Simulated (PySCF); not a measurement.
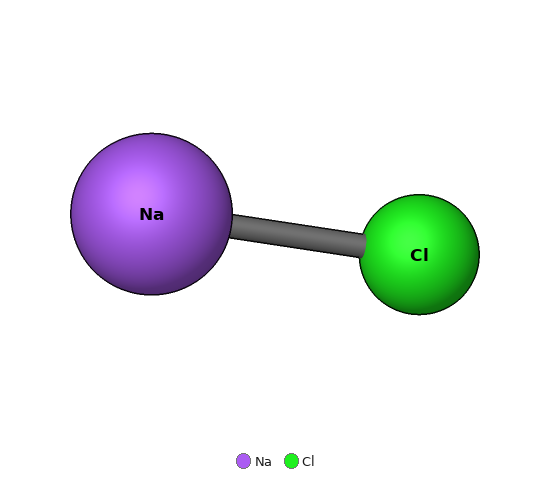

Computed geometry: GFN2-xTB optimisation. No frequency run is at hand to confirm it as a minimum. Method: PBE0/def2-SVPD, gas phase (PySCF 2.14.0). Excitations: vertical, linear response.

Computed properties:

The species is NaCl (`[Na][Cl]`).
- dipole moment: 8.53 D
- HOMO energy (Kohn–Sham orbital): −6.67 eV
- LUMO energy (Kohn–Sham orbital): −1.55 eV
- HOMO–LUMO gap: 5.12 eV
- mean static polarisability: 29.4 bohr³
- lowest vertical singlet excitation: 4.08 eV
- its oscillator strength: 0.015
- brightest of the 8 lowest singlets: 4.66 eV
- its oscillator strength: 0.09

The geometry is semi-empirical. Around Na such bond lengths and angles can be off by a tenth of an ångström or more and by several degrees, and values that hang on the shape move with them.

Cost: the TDDFT PBE0/def2-SVPD run behind this (2 atoms in its input) took 1.3 s on one thread (processor not recorded).
